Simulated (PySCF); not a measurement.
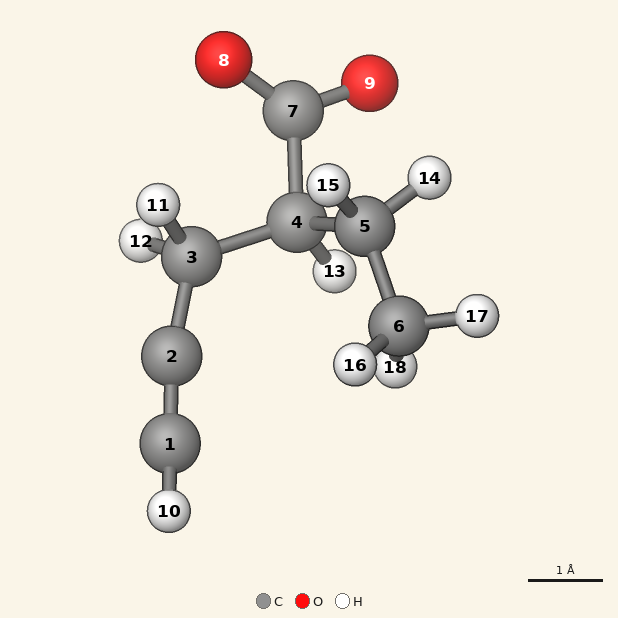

Numbered structure. State: charge −1, singlet. Geometry: a frame of a GFN2-xTB molecular-dynamics simulation, not a minimum.

Give these bond angles: C2–C1–H10, C2–C3–C4, C3–C4–C5, C3–C4–C7, C4–C3–H11, C4–C5–C6, C5–C4–H13, C5–C6–H16, C5–C6–H17, C6–C5–H14, C6–C5–H15, C7–C4–H13.

| angle | degrees |
| --- | --- |
| C2–C1–H10 | 160.6 |
| C2–C3–C4 | 121.3 |
| C3–C4–C5 | 112.3 |
| C3–C4–C7 | 108.6 |
| C4–C3–H11 | 109.0 |
| C4–C5–C6 | 117.0 |
| C5–C4–H13 | 103.6 |
| C5–C6–H16 | 117.7 |
| C5–C6–H17 | 105.7 |
| C6–C5–H14 | 110.7 |
| C6–C5–H15 | 111.5 |
| C7–C4–H13 | 113.7 |

The PBE0/pcSseg-1 NMR shielding run behind this (18 atoms in its input) took 74 s of wall time on one thread (processor not recorded).
